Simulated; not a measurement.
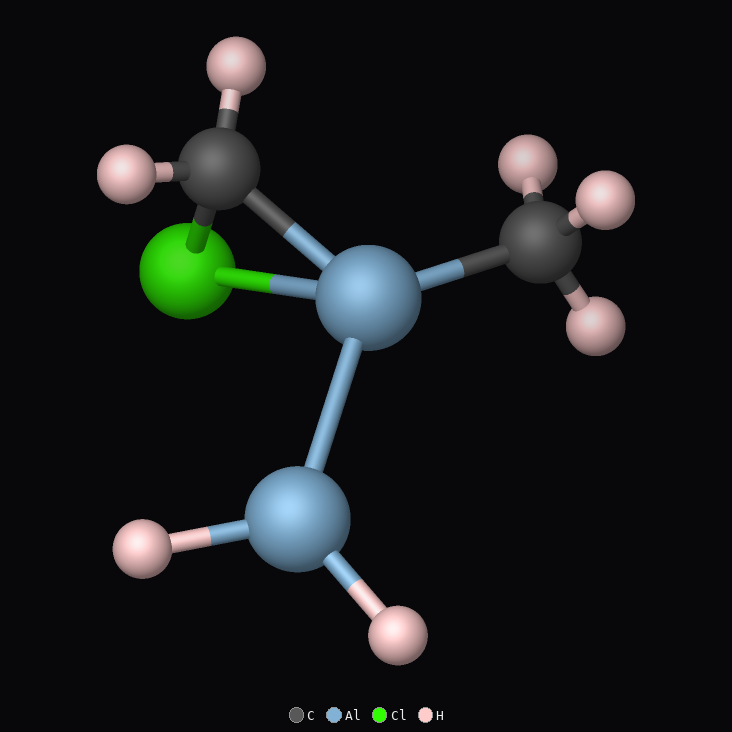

Rendered structure (ball-and-stick style). Every bond is drawn as one stick, whatever its order.

The computed structure is the end point of a PBE-D4/def2-SVP optimisation. No frequency run is at hand to confirm it as a minimum.

> What is the molecular formula?

C₂H₇Al₂Cl, 12 atoms: 2 carbon, 7 hydrogen, 2 aluminium and 1 chlorine.

> Count the bonded pairs by element.

5 C–H, 2 C–Al, 2 Al–H, 1 Al–Al, 1 C–Cl, 1 Al–Cl. Sticks follow a distance rule.

> Which point group does it belong to?

C1.

Time and hardware: the calculation behind this (12 atoms in its input) needed 37 s of wall time on 4 threads of Arm Neoverse N1. The host was shared, so the time is rough. The program was a development build.
